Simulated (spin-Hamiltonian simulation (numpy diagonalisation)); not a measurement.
# What a higher frequency does to the EPR of a nitrogen-centred radical

Powder spectra of a nitrogen-centred radical, simulated with one spin Hamiltonian at two microwave frequencies and drawn against g in place of the field. Parameters: spin S = 1/2; g⊥ = 2.0062 and g∥ = 2.0022; A(¹⁴N) = 10.9, 13.4 and 91.1 MHz along x, y and z; four neighbouring F atoms with an isotropic coupling of 72.6 MHz and a dipolar one of 2.60 MHz to ¹⁹F. The lines are 1.5 mT wide (peak to peak).

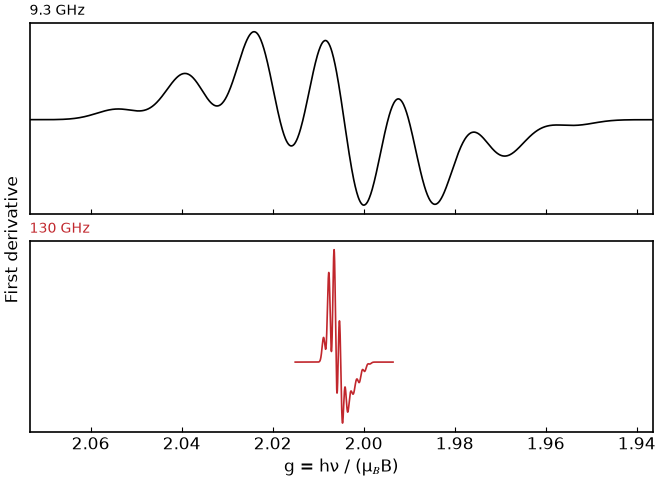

On this scale the two ends of the g tensor, 2.0063 and 2.0022, stay in place. In field they move apart in proportion to the frequency: 0.678 mT at 9.3 GHz and 9.48 mT at 130 GHz. The hyperfine splitting by ¹⁴N is about the same in field at each frequency, so on the g scale it shrinks as the frequency grows. Four equivalent ¹⁹F neighbours divide every line further into 5, 2.6 mT apart.
